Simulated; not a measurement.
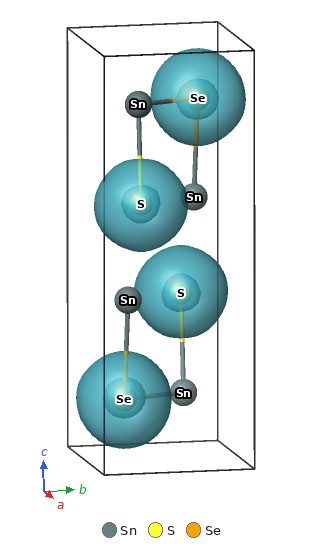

Figure. Sn2SeS. Isosurface of the ELF at 0.65 (cyan), seen slightly off an axis. Only the valence region is drawn (cores and ρ < 0.01 e/Å³ removed). Sticks mark near contacts.

Space group P2₁/m; a generated structure, not necessarily the stable one.

These are results of DFT PBEsol, scalar-relativistic, plane waves, PAW, not measurements.

In a PAW calculation such maps are meaningful between the atoms, not at the nuclei.

Q: Describe the localisation domains.

A: The surface consists of two regions wrapped around S (the valence shell of each) and two regions wrapped around Se (the valence shell of each), counted in one cell of 8 atoms. Any copies at cell faces, edges or corners count once. Along the contacts the grid gives the following. Sn–S (2.64 Å): the ELF peaks at about 0.85 in the valence shell of S, 0.9 Å from its nucleus, and is about 0.50 at the midpoint. Sn–Se (2.76 Å): the ELF is about 0.55 at the midpoint.

Q: Does the calculation make it a metal, or give it a gap?

A: It is gapped, with a Kohn–Sham gap of 0.63 eV on the k-point mesh, an upper bound to the gap of this method.

Cost: the PBEsol cell relaxation behind this (8 atoms in its input) needed 3.4 min on 4 threads of Arm Neoverse V2, with a peak memory of 1.1 GiB. Launch command: `dft run input.yaml --threads 4 --pin off --max-ram 12288MiB --backend cpu --events-out ev --progress --plain --runs-dir out`. The host was shared with other jobs. The program was a development build.
